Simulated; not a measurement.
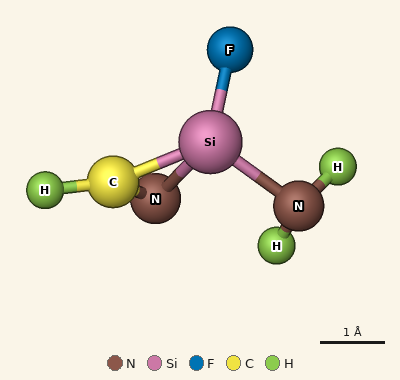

Starting structure of CH₃FN₂Si (coarse preliminary run). A ball-and-stick model, seen face on.

The start comes from a force field.

Method: RKS PBE-D4/def2-SVP.

Input
```yaml
crystal:
  periodic: [false, false, false]
  atoms:
    - {symbol: N, position_ang: [1.041100, 0.684000, 0.918600]}
    - {symbol: Si, position_ang: [-0.537000, 0.441400, 0.219100]}
    - {symbol: F, position_ang: [-0.754400, 1.561500, -0.921300]}
    - {symbol: C, position_ang: [-0.975900, -1.142200, -0.244000]}
    - {symbol: N, position_ang: [0.129900, -1.010100, -0.687200]}
    - {symbol: H, position_ang: [1.496100, -0.098500, 0.618400]}
    - {symbol: H, position_ang: [1.435000, 1.452400, 0.325900]}
    - {symbol: H, position_ang: [-1.742600, -1.945600, -0.285300]}
basis:
  gaussian: {orbitals: def2-SVP}
hamiltonian: {xc: pbe, dispersion: d4}
relax: {f_tol: 0.03, max_steps: 200}
```

Command:
```bash
dft run in.yaml --threads 2 --pin off --events-out ev --progress --plain --max-ram 4352MiB
```

**Predict the outcome.**

After 12 accepted moves (14 points after the start) the energy has fallen by 1.661 eV. The largest force component goes from 5.4 to 0.021 eV/Å. The line search rejected the trial steps at points 9, 12 of the run, counted from 0. The largest move after the best rigid fit is that of N5, 0.75 Å. Largest moves by element: N 0.75 Å, H 0.62 Å, Si 0.58 Å, F 0.18 Å, C 0.16 Å. Near-neighbour distances that change, for instance: C4–N5 1.199 → 1.319 Å, N1–H6 0.954 → 1.020 Å, Si2–C4 1.707 → 1.768 Å, Si2–N5 1.837 → 1.786 Å. Bond angles that change, for instance: N1–Si2–N5 88.8° → 125.7°, Si2–N1–H6 101.0° → 121.5°, Si2–N1–H7 102.4° → 120.8°. The run took 20 s on 2 threads of Arm Neoverse V2 (shared host).

Final geometry:

```xyz
8

N     1.0935    0.7438    0.7421
Si   -0.2247    0.2980   -0.2440
F    -0.8400    1.6871   -0.8330
C    -1.1066   -1.2340   -0.2490
N    -0.3004   -1.1475   -1.2896
H     1.6814    0.0440    1.1953
H     1.5625    1.6412    0.6135
H    -1.7735   -2.0896    0.0089
```

The end point in the same view:

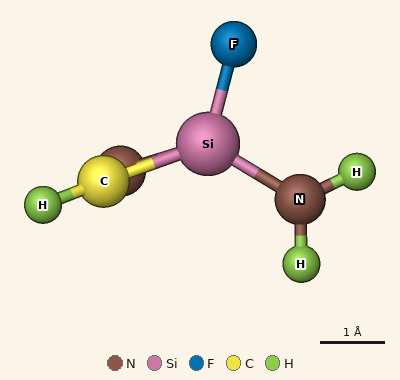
